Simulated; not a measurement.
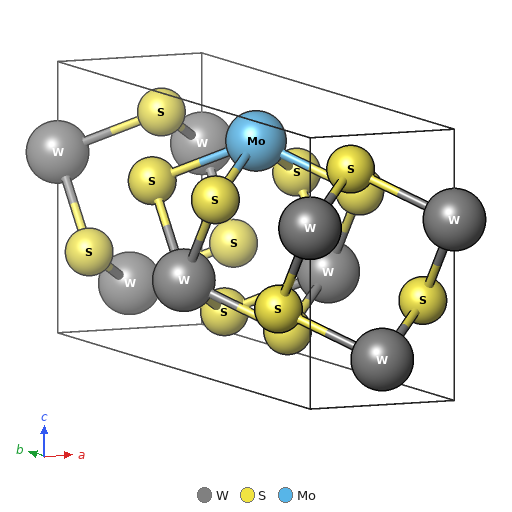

System: MoW₃S₈, space group Pmm2 (No. 25) (cell built by us, not taken from a database). The picture shows the cell.

Starting cell:
```
CELL_PARAMETERS angstrom
3.17076 0.00000 0.00000
0.00000 12.47643 0.00000
0.00000 0.00000 5.49331
ATOMIC_POSITIONS crystal
W 0.00000 0.50000 0.33452
W 0.50000 0.00000 0.16668
S 0.00000 0.12522 0.33339
S 0.50000 0.37516 0.16711
S 0.00000 0.87478 0.33339
S 0.50000 0.62484 0.16711
Mo 0.50000 0.50000 0.83220
W 0.00000 0.00000 0.66670
S 0.50000 0.12523 0.83336
S 0.00000 0.37493 0.66609
S 0.50000 0.87477 0.83336
S 0.00000 0.62507 0.66609
```

Calculation: Born effective charges by linear response at the zone centre, in units of the proton charge, Cartesian axes of the given cell; DFT, r2SCAN, plane waves, PAW. Level: r2SCAN, no spin polarisation.

- periodic directions: 3
- potentials: PAW
- wave cutoff: 500 eV
- k mesh: 6×2×4

Describe the result: the mean Born effective charge of each atom. The cases: W 1; W 2; S 1; S 2; S 3; S 4; Mo; W 3; S 5; S 6; S 7; S 8.

The largest in size is that of Mo, −0.93 e, and the charges add up to 0.00 e. Mo is the most anisotropic: its diagonal components run from −1.22 to −0.58 e.

```tsv
atom	mean Born effective charge (e)	Born charge xx (e)	Born charge zz (e)
W 1	-0.18	-0.313	-0.033
W 2	-0.39	-0.418	-0.417
S 1	0.19	0.208	0.210
S 2	0.21	0.256	0.187
S 3	0.19	0.208	0.210
S 4	0.21	0.256	0.187
Mo	-0.93	-0.990	-1.219
W 3	-0.40	-0.420	-0.421
S 5	0.19	0.211	0.207
S 6	0.35	0.395	0.440
S 7	0.19	0.211	0.207
S 8	0.35	0.395	0.440
```

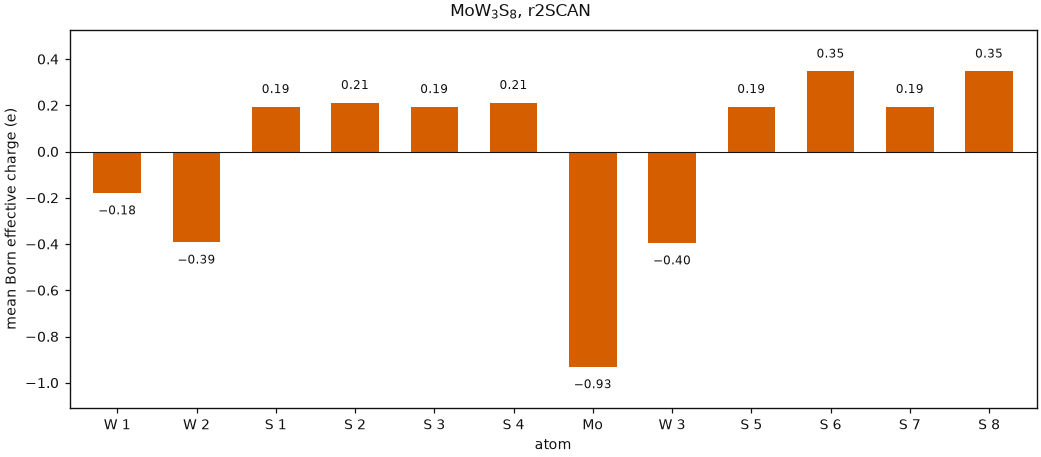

Limits of the calculation: empty bands loosely converged; reference bands not vouched for.

Run time: the run behind this (12 atoms in its input) took 2 min (wall time) on one NVIDIA H100 GPU, with 2 threads of AMD EPYC 7R13 (Zen 3). The host was shared, so the time is rough. The program was a development build.
